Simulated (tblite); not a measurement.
## Geometry relaxation, with input and output: C4H6O2SSi (part 1 of 4)

C4H6O2SSi, computed with GFN2-xTB geometry optimisation, gas phase (tblite 0.8.0).

It belongs to a series of runs on one base structure; here: C replaced by Si.

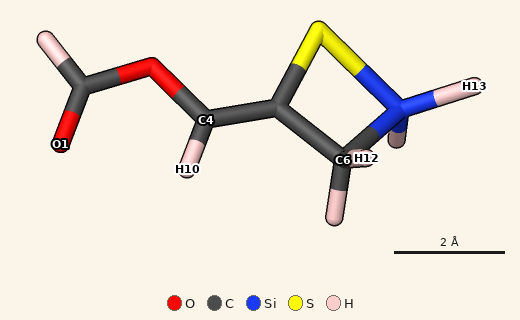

The structure as given in the input (stick view, seen at a tilt; atoms are numbered from 1 in the order of the input).

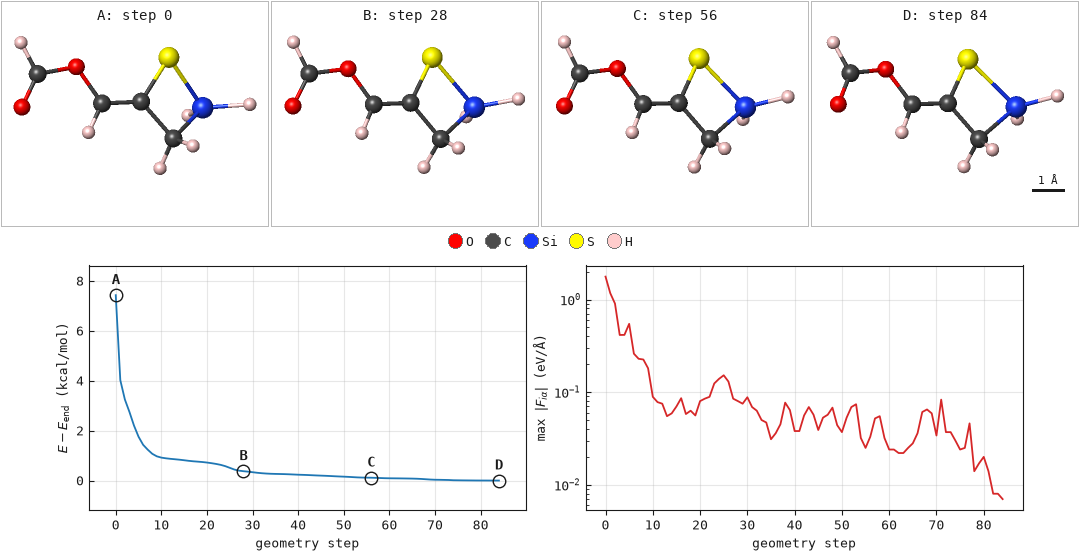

Frames of the relaxation (ball-and-stick view, seen at a tilt) above the curves, on which the letters mark them (steps are counted from 0).

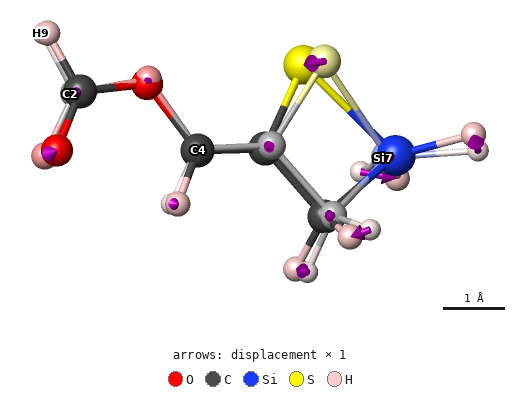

Start (faint) and end (solid) with the displacements as pink arrows, at true length (ball-and-stick view, seen at a tilt). The two geometries are laid on each other by the best rigid fit. After 84 geometry steps the energy has fallen by 7.43 kcal/mol. Largest force component: 1.8 eV/Å at the start, 0.007 eV/Å at the end. The largest move after the best rigid fit is that of H14, 0.62 Å. Largest moves by element: H 0.62 Å, S 0.58 Å, O 0.38 Å, C 0.20 Å, Si 0.13 Å. Among the contacts that change: Si7–S8 2.115 → 2.174 Å, C5–C6 1.551 → 1.503 Å, Si7–H13 1.497 → 1.456 Å, C6–Si7 1.873 → 1.908 Å. Among the angles that change: C5–C6–H11 115.9° → 111.5°, C6–C5–S8 102.5° → 106.6°, C2–O3–C4 114.7° → 118.2°. (Atoms are counted from 1 in the order of the input.)

These pictures come from the run below.

### The input
```
{"job": {"kind": "relax", "xc": "GFN2-xTB", "basis": "xTB"}, "charge": 0, "multiplicity": 1}
O      3.650200     0.992700     0.069600
C      3.278500    -0.026400     0.618600
O      2.023200    -0.507600     0.790300
C      1.000600     0.298500     0.241700
C     -0.294900    -0.046300     0.319200
C     -1.532800     0.724800    -0.210100
Si    -2.585200    -0.824700    -0.210400
S     -1.017500    -1.460000     1.059900
H      3.981100    -0.749700     1.100400
H      1.325200     1.207000    -0.217800
H     -1.430000     1.168000    -1.205500
H     -1.908100     1.503800     0.464400
H     -3.893800    -0.705200     0.507400
H     -2.597200    -1.575400    -1.494300
```

The first line tells a small driver script what to run in tblite; the rest is the geometry in Å.

Command:
```bash
OMP_NUM_THREADS=1 python <driver script> task.json out
```

### Log
```
step      E/eV     max force
  0    -672.30455    1.909
  1    -672.45219    1.412
  2    -672.48576    1.044
  3    -672.50737    0.440
  4    -672.53113    0.534
  5    -672.55052    0.705
  6    -672.56451    0.295
  7    -672.57290    0.313
  8    -672.58014    0.270
  9    -672.58455    0.215
 10    -672.58680    0.108
 11    -672.58800    0.089
 12    -672.58891    0.092
 13    -672.58966    0.075
 14    -672.59043    0.071
 15    -672.59138    0.088
 16    -672.59238    0.093
 17    -672.59319    0.082
 18    -672.59381    0.066
 19    -672.59447    0.068
 20    -672.59536    0.097
 21    -672.59648    0.107
 22    -672.59778    0.109
 23    -672.59937    0.134
 24    -672.60160    0.148
 25    -672.60456    0.184
 26    -672.60752    0.157
 27    -672.60944    0.093
 28    -672.61041    0.083
 29    -672.61118    0.086
 30    -672.61216    0.102
 31    -672.61311    0.081
 32    -672.61390    0.078
 33    -672.61447    0.064
 34    -672.61487    0.054
 35    -672.61511    0.038
 36    -672.61528    0.037
 37    -672.61548    0.049
 38    -672.61577    0.079
 39    -672.61613    0.068
 40    -672.61649    0.042
 41    -672.61673    0.040
 42    -672.61703    0.063
 43    -672.61740    0.073
 44    -672.61777    0.062
 45    -672.61809    0.040
 46    -672.61840    0.053
 47    -672.61877    0.066
 48    -672.61919    0.070
 49    -672.61956    0.048
 50    -672.61988    0.048
 51    -672.62025    0.058
 52    -672.62072    0.072
 53    -672.62117    0.077
 54    -672.62146    0.036
 55    -672.62159    0.033
 56    -672.62172    0.039
 57    -672.62196    0.055
 58    -672.62228    0.058
 59    -672.62257    0.039
 60    -672.62272    0.025
 61    -672.62280    0.024
 62    -672.62288    0.023
 63    -672.62298    0.024
 64    -672.62310    0.028
 65    -672.62325    0.034
 66    -672.62348    0.049
 67    -672.62386    0.072
 68    -672.62438    0.081
 69    -672.62490    0.067
 70    -672.62524    0.040
 71    -672.62535    0.095
 72    -672.62552    0.052
 73    -672.62569    0.047
 74    -672.62611    0.036
 75    -672.62622    0.026
 76    -672.62633    0.025
 77    -672.62640    0.055
 78    -672.62647    0.018
 79    -672.62655    0.019
 80    -672.62658    0.022
 81    -672.62660    0.017
 82    -672.62663    0.011
 83    -672.62665    0.011
 84    -672.62666    0.009
```

### Trajectory as extended XYZ (Å, eV, eV/Å), 57 of the 85 frames kept, from step=0 to step=84
```
14
Properties=species:S:1:pos:R:3:forces:R:3 step=0 energy=-672.30455
O     3.6502    0.9927    0.0696   -0.9500  -1.4810   0.7400
C     3.2785   -0.0264    0.6186    0.0730   0.3130  -0.1040
O     2.0232   -0.5076    0.7903    0.5820   1.4970  -0.8860
C     1.0006    0.2985    0.2417   -0.7660  -1.0610   0.6490
C    -0.2949   -0.0463    0.3192   -0.0400   1.4140  -0.2250
C    -1.5328    0.7248   -0.2101    0.8620   0.0140  -0.4300
Si   -2.5852   -0.8247   -0.2104   -1.7660  -0.4310  -0.2700
S    -1.0175   -1.4600    1.0599    0.7970  -0.8720   0.6090
H     3.9811   -0.7497    1.1004   -0.3230   0.2620  -0.1980
H     1.3252    1.2070   -0.2178    0.1630   0.2930  -0.1970
H    -1.4300    1.1680   -1.2055    0.4080   0.1490   0.2520
H    -1.9081    1.5038    0.4644    0.4200  -0.2180  -0.0270
H    -3.8938   -0.7052    0.5074    0.5840  -0.1480  -0.3960
H    -2.5972   -1.5754   -1.4943   -0.0450   0.2710   0.4830
14
Properties=species:S:1:pos:R:3:forces:R:3 step=2 energy=-672.48576
O     3.6320    0.9756    0.0771   -0.2890  -0.6050   0.3170
C     3.2737   -0.0386    0.6272    0.1960   0.9040  -0.4830
O     2.0348   -0.4712    0.7681   -0.4630  -0.2450   0.0790
C     0.9924    0.2847    0.2531   -0.2780   0.5320  -0.2090
C    -0.3075   -0.0140    0.3177    0.2380  -0.0770   0.3470
C    -1.5126    0.7216   -0.2206   -0.2380  -0.1950  -0.0930
Si   -2.6269   -0.8349   -0.2147    0.2560   0.0230   0.1470
S    -0.9959   -1.4813    1.0726    0.1670   0.0040  -0.1980
H     3.9707   -0.7433    1.0952   -0.0470  -0.1790   0.0880
H     1.3267    1.2087   -0.2205   -0.0940  -0.1190   0.0060
H    -1.4153    1.1743   -1.2004    0.4470   0.2060  -0.0560
H    -1.8936    1.4956    0.4626    0.3590  -0.2340  -0.0900
H    -3.8798   -0.7097    0.4969   -0.1600  -0.0680   0.0080
H    -2.5993   -1.5679   -1.4806   -0.0950   0.0520   0.1370
14
Properties=species:S:1:pos:R:3:forces:R:3 step=3 energy=-672.50737
O     3.6286    0.9716    0.0790   -0.0640   0.0600  -0.0410
C     3.2743   -0.0331    0.6244   -0.1420   0.0750  -0.0450
O     2.0298   -0.4718    0.7675   -0.2670  -0.0810   0.0180
C     0.9909    0.2921    0.2505   -0.3730   0.1610  -0.0210
C    -0.3078   -0.0134    0.3222    0.2510  -0.0030   0.2330
C    -1.5143    0.7185   -0.2222   -0.1150  -0.1430  -0.1340
Si   -2.6262   -0.8352   -0.2129    0.2290   0.0000   0.1480
S    -0.9924   -1.4825    1.0708    0.1560  -0.0110  -0.1720
H     3.9691   -0.7449    1.0958   -0.1130  -0.1120   0.0440
H     1.3252    1.2064   -0.2202   -0.0240   0.1130  -0.1080
H    -1.4086    1.1774   -1.2010    0.4140   0.1480   0.0020
H    -1.8879    1.4920    0.4612    0.2940  -0.1760  -0.0500
H    -3.8808   -0.7108    0.4962   -0.1540  -0.0660   0.0140
H    -2.6007   -1.5667   -1.4780   -0.0930   0.0340   0.1110
14
Properties=species:S:1:pos:R:3:forces:R:3 step=4 energy=-672.53113
O     3.6231    0.9703    0.0790    0.0320   0.3250  -0.1750
C     3.2700   -0.0299    0.6230   -0.3620  -0.3560   0.1650
O     2.0196   -0.4710    0.7654   -0.0790   0.0870  -0.0220
C     0.9806    0.3026    0.2483    0.2600  -0.0380   0.1140
C    -0.3042   -0.0103    0.3323   -0.4150  -0.0470   0.0250
C    -1.5168    0.7115   -0.2280    0.1960  -0.0390  -0.1120
Si   -2.6235   -0.8364   -0.2078    0.1410  -0.0480   0.1480
S    -0.9832   -1.4858    1.0657    0.1260  -0.0420  -0.1080
H     3.9636   -0.7485    1.0969   -0.1930  -0.0250  -0.0120
H     1.3232    1.2068   -0.2226   -0.0030   0.2740  -0.1780
H    -1.3904    1.1848   -1.2011    0.3340   0.0400   0.0700
H    -1.8738    1.4834    0.4585    0.1570  -0.0630   0.0170
H    -3.8843   -0.7140    0.4949   -0.1070  -0.0620   0.0140
H    -2.6045   -1.5640   -1.4713   -0.0880  -0.0070   0.0550
14
Properties=species:S:1:pos:R:3:forces:R:3 step=6 energy=-672.56451
O     3.6088    0.9708    0.0776   -0.0260   0.0870  -0.0340
C     3.2497   -0.0310    0.6229   -0.1610  -0.1750   0.0620
O     1.9984   -0.4635    0.7601    0.0650   0.0570   0.0780
C     0.9704    0.3203    0.2496    0.1660  -0.0480   0.0460
C    -0.3123   -0.0036    0.3489    0.0050  -0.0820  -0.2600
C    -1.5089    0.6996   -0.2432    0.2450   0.1490   0.0690
Si   -2.6177   -0.8422   -0.1920    0.0180  -0.0230   0.0600
S    -0.9593   -1.4970    1.0538   -0.0080  -0.0710   0.0010
H     3.9423   -0.7552    1.0975   -0.2460   0.0470  -0.0620
H     1.3183    1.2197   -0.2350   -0.0790   0.1700  -0.0820
H    -1.3400    1.1994   -1.1975    0.1800  -0.1070   0.0520
H    -1.8409    1.4651    0.4546   -0.0890   0.1210   0.0710
H    -3.8935   -0.7234    0.4922   -0.0010  -0.0440   0.0290
H    -2.6161   -1.5596   -1.4560   -0.0700  -0.0800  -0.0310
14
Properties=species:S:1:pos:R:3:forces:R:3 step=8 energy=-672.58014
O     3.5986    0.9714    0.0776   -0.1050  -0.1700   0.0900
C     3.2338   -0.0340    0.6226    0.1070   0.2250  -0.1050
O     1.9889   -0.4586    0.7637   -0.0520   0.0240   0.0640
C     0.9715    0.3285    0.2509    0.0190   0.0870  -0.0870
C    -0.3093   -0.0068    0.3421    0.1780  -0.1050  -0.1310
C    -1.4938    0.7017   -0.2452   -0.0280   0.0250   0.1210
Si   -2.6121   -0.8450   -0.1816   -0.0270   0.0780  -0.0870
S    -0.9482   -1.5059    1.0471    0.0100  -0.0130  -0.0030
H     3.9178   -0.7572    1.0948   -0.0690  -0.0580   0.0060
H     1.3103    1.2344   -0.2449   -0.0950  -0.0570   0.0690
H    -1.3037    1.2004   -1.1935    0.0850  -0.0760  -0.0070
H    -1.8300    1.4637    0.4567   -0.0640   0.1170   0.0220
H    -3.8980   -0.7307    0.4931    0.0910  -0.0300   0.0210
H    -2.6263   -1.5623   -1.4500   -0.0510  -0.0450   0.0290
14
Properties=species:S:1:pos:R:3:forces:R:3 step=9 energy=-672.58455
O     3.5944    0.9710    0.0779   -0.0660  -0.1040   0.0460
C     3.2298   -0.0336    0.6220    0.0970   0.1810  -0.0620
O     1.9859   -0.4565    0.7667   -0.0450   0.0380   0.0270
C     0.9736    0.3315    0.2500   -0.0380   0.0590  -0.0810
C    -0.3047   -0.0111    0.3354    0.0820  -0.0700  -0.0320
C    -1.4888    0.7040   -0.2425   -0.0810  -0.0200   0.0660
Si   -2.6104   -0.8439   -0.1803   -0.0220   0.0920  -0.1070
S    -0.9454   -1.5087    1.0451    0.0270   0.0080  -0.0290
H     3.9081   -0.7588    1.0938    0.0110  -0.0890   0.0300
H     1.3056    1.2389   -0.2468   -0.0570  -0.0650   0.0780
H    -1.2912    1.1979   -1.1922    0.0380  -0.0550   0.0060
H    -1.8296    1.4672    0.4583   -0.0060   0.0750  -0.0090
H    -3.8973   -0.7336    0.4942    0.1040  -0.0230   0.0210
H    -2.6306   -1.5648   -1.4482   -0.0430  -0.0260   0.0460
14
Properties=species:S:1:pos:R:3:forces:R:3 step=10 energy=-672.58680
O     3.5920    0.9708    0.0779   -0.0090  -0.0030  -0.0110
C     3.2289   -0.0323    0.6217    0.0410   0.0550   0.0080
O     1.9845   -0.4545    0.7688   -0.0150   0.0460   0.0020
C     0.9745    0.3330    0.2485   -0.0500   0.0040  -0.0410
C    -0.3016   -0.0147    0.3308   -0.0290  -0.0250   0.0240
C    -1.4874    0.7052   -0.2397   -0.0630  -0.0240   0.0110
Si   -2.6099   -0.8416   -0.1819   -0.0040   0.0720  -0.0800
S    -0.9440   -1.5098    1.0436    0.0220   0.0070  -0.0500
H     3.9035   -0.7609    1.0937    0.0350  -0.0730   0.0270
H     1.3024    1.2404   -0.2464   -0.0220  -0.0190   0.0510
H    -1.2850    1.1951   -1.1912    0.0080  -0.0410   0.0200
H    -1.8301    1.4707    0.4592    0.0340   0.0390  -0.0270
H    -3.8949   -0.7354    0.4953    0.0890  -0.0170   0.0280
H    -2.6335   -1.5667   -1.4468   -0.0380  -0.0220   0.0360
14
Properties=species:S:1:pos:R:3:forces:R:3 step=12 energy=-672.58891
O     3.5904    0.9713    0.0770    0.0530   0.0510  -0.0300
C     3.2296   -0.0301    0.6228   -0.0270  -0.0670   0.0490
O     1.9833   -0.4504    0.7705    0.0190   0.0170  -0.0020
C     0.9729    0.3336    0.2458   -0.0180  -0.0370   0.0220
C    -0.3015   -0.0181    0.3283   -0.0750   0.0340   0.0420
C    -1.4885    0.7055   -0.2374    0.0120   0.0170  -0.0290
Si   -2.6098   -0.8367   -0.1867    0.0130  -0.0040  -0.0060
S    -0.9422   -1.5108    1.0397   -0.0200  -0.0290  -0.0580
H     3.9013   -0.7657    1.0947    0.0070   0.0050  -0.0050
H     1.2989    1.2416   -0.2438   -0.0020   0.0450   0.0080
H    -1.2801    1.1908   -1.1894   -0.0120  -0.0120  -0.0020
H    -1.8287    1.4756    0.4584    0.0450   0.0150  -0.0270
H    -3.8884   -0.7376    0.4980    0.0380  -0.0060   0.0470
H    -2.6378   -1.5696   -1.4443   -0.0330  -0.0290  -0.0100
14
Properties=species:S:1:pos:R:3:forces:R:3 step=14 energy=-672.59043
O     3.5913    0.9717    0.0761    0.0410  -0.0310   0.0260
C     3.2293   -0.0292    0.6248   -0.0120  -0.0100  -0.0140
O     1.9821   -0.4463    0.7717    0.0020  -0.0230   0.0080
C     0.9696    0.3336    0.2448    0.0220   0.0140   0.0400
C    -0.3051   -0.0180    0.3303    0.0210   0.0300   0.0190
C    -1.4890    0.7064   -0.2377    0.0310   0.0250  -0.0150
Si   -2.6090   -0.8335   -0.1907   -0.0030  -0.0520   0.0200
S    -0.9415   -1.5143    1.0321   -0.0360  -0.0490  -0.0360
H     3.8995   -0.7692    1.0952   -0.0150   0.0510  -0.0170
H     1.2953    1.2449   -0.2409   -0.0180   0.0210   0.0130
H    -1.2752    1.1874   -1.1888   -0.0120   0.0170  -0.0550
H    -1.8232    1.4801    0.4555    0.0100   0.0270  -0.0140
H    -3.8807   -0.7401    0.5035   -0.0010   0.0040   0.0590
H    -2.6442   -1.5739   -1.4425   -0.0290  -0.0240  -0.0350
14
Properties=species:S:1:pos:R:3:forces:R:3 step=15 energy=-672.59138
O     3.5931    0.9713    0.0762    0.0170  -0.0700   0.0510
C     3.2287   -0.0290    0.6259    0.0100   0.0350  -0.0500
O     1.9813   -0.4443    0.7728   -0.0120  -0.0330   0.0080
C     0.9679    0.3340    0.2452    0.0320   0.0480   0.0440
C    -0.3070   -0.0172    0.3323    0.0700   0.0050  -0.0010
C    -1.4885    0.7076   -0.2385    0.0190   0.0110  -0.0050
Si   -2.6085   -0.8328   -0.1928   -0.0200  -0.0520   0.0150
S    -0.9419   -1.5181    1.0259   -0.0170  -0.0410  -0.0200
H     3.8980   -0.7702    1.0951   -0.0120   0.0490  -0.0100
H     1.2924    1.2478   -0.2386   -0.0240  -0.0050   0.0260
H    -1.2722    1.1856   -1.1900   -0.0090   0.0260  -0.0700
H    -1.8190    1.4839    0.4532   -0.0130   0.0300  -0.0120
H    -3.8756   -0.7417    0.5090   -0.0140   0.0090   0.0580
H    -2.6493   -1.5774   -1.4422   -0.0260  -0.0100  -0.0330
14
Properties=species:S:1:pos:R:3:forces:R:3 step=16 energy=-672.59238
O     3.5960    0.9702    0.0767   -0.0090  -0.0750   0.0540
C     3.2280   -0.0289    0.6266    0.0270   0.0560  -0.0640
O     1.9805   -0.4425    0.7742   -0.0160  -0.0300   0.0030
C     0.9667    0.3349    0.2468    0.0270   0.0660   0.0470
C    -0.3082   -0.0163    0.3344    0.0860  -0.0250  -0.0230
C    -1.4877    0.7093   -0.2395    0.0020  -0.0110  -0.0020
Si   -2.6081   -0.8328   -0.1951   -0.0330  -0.0320   0.0030
S    -0.9429   -1.5229    1.0184    0.0190  -0.0190  -0.0060
H     3.8962   -0.7705    1.0949    0.0000   0.0280   0.0050
H     1.2888    1.2512   -0.2354   -0.0200  -0.0210   0.0370
H    -1.2694    1.1838   -1.1925   -0.0080   0.0230  -0.0610
H    -1.8149    1.4889    0.4502   -0.0300   0.0200  -0.0200
H    -3.8701   -0.7432    0.5164   -0.0200   0.0120   0.0500
H    -2.6556   -1.5816   -1.4427   -0.0250   0.0100  -0.0230
14
Properties=species:S:1:pos:R:3:forces:R:3 step=18 energy=-672.59381
O     3.6006    0.9681    0.0786   -0.0220   0.0110  -0.0040
C     3.2279   -0.0291    0.6262    0.0180  -0.0030  -0.0070
O     1.9801   -0.4414    0.7759    0.0080  -0.0010  -0.0070
C     0.9667    0.3380    0.2522   -0.0030   0.0280   0.0420
C    -0.3073   -0.0166    0.3355    0.0110  -0.0350  -0.0490
C    -1.4863    0.7111   -0.2412   -0.0120  -0.0350  -0.0200
Si   -2.6094   -0.8341   -0.1982   -0.0230   0.0190   0.0020
S    -0.9434   -1.5299    1.0079    0.0630   0.0180  -0.0040
H     3.8947   -0.7694    1.0950    0.0210  -0.0220   0.0250
H     1.2836    1.2554   -0.2290    0.0110   0.0050   0.0350
H    -1.2679    1.1819   -1.1985   -0.0080  -0.0090   0.0000
H    -1.8115    1.4966    0.4447   -0.0270  -0.0250  -0.0430
H    -3.8633   -0.7444    0.5294   -0.0110   0.0110   0.0280
H    -2.6654   -1.5867   -1.4449   -0.0260   0.0380   0.0020
14
Properties=species:S:1:pos:R:3:forces:R:3 step=20 energy=-672.59536
O     3.6034    0.9667    0.0802   -0.0050   0.0800  -0.0550
C     3.2294   -0.0301    0.6252   -0.0120  -0.0670   0.0690
O     1.9807   -0.4410    0.7770    0.0310   0.0240   0.0050
C     0.9671    0.3434    0.2615   -0.0140  -0.0410   0.0000
C    -0.3051   -0.0194    0.3318   -0.0660   0.0100  -0.0450
C    -1.4855    0.7098   -0.2449   -0.0040  -0.0240  -0.0390
Si   -2.6128   -0.8344   -0.2003    0.0150   0.0250   0.0340
S    -0.9387   -1.5351    0.9978    0.0300   0.0170  -0.0270
H     3.8953   -0.7695    1.0971    0.0180  -0.0330   0.0100
H     1.2800    1.2600   -0.2197    0.0430   0.0570   0.0290
H    -1.2679    1.1796   -1.2048   -0.0090  -0.0450   0.0360
H    -1.8112    1.5013    0.4356   -0.0060  -0.0640  -0.0410
H    -3.8585   -0.7441    0.5443    0.0080   0.0080   0.0020
H    -2.6768   -1.5877   -1.4474   -0.0300   0.0520   0.0220
14
Properties=species:S:1:pos:R:3:forces:R:3 step=21 energy=-672.59648
O     3.6046    0.9663    0.0809    0.0030   0.0710  -0.0540
C     3.2306   -0.0308    0.6253   -0.0230  -0.0600   0.0850
O     1.9813   -0.4398    0.7780    0.0270   0.0280   0.0230
C     0.9667    0.3475    0.2686   -0.0050  -0.0630  -0.0430
C    -0.3044   -0.0215    0.3279   -0.0640   0.0380  -0.0310
C    -1.4852    0.7079   -0.2488    0.0020  -0.0110  -0.0380
Si   -2.6152   -0.8340   -0.2010    0.0300   0.0050   0.0540
S    -0.9336   -1.5392    0.9888   -0.0090   0.0030  -0.0390
H     3.8957   -0.7709    1.0991    0.0070  -0.0200  -0.0090
H     1.2778    1.2650   -0.2114    0.0530   0.0710   0.0330
H    -1.2670    1.1767   -1.2090   -0.0080  -0.0560   0.0220
H    -1.8106    1.5033    0.4271   -0.0020  -0.0700  -0.0220
H    -3.8543   -0.7439    0.5563    0.0200   0.0080  -0.0130
H    -2.6871   -1.5871   -1.4483   -0.0320   0.0570   0.0300
```

Time and hardware: the GFN2-xTB geometry optimisation behind this (14 atoms in its input) needed 1 s of wall time on one thread of Arm Neoverse N1, with a peak memory of 0.18 GiB. The host was shared with other jobs.
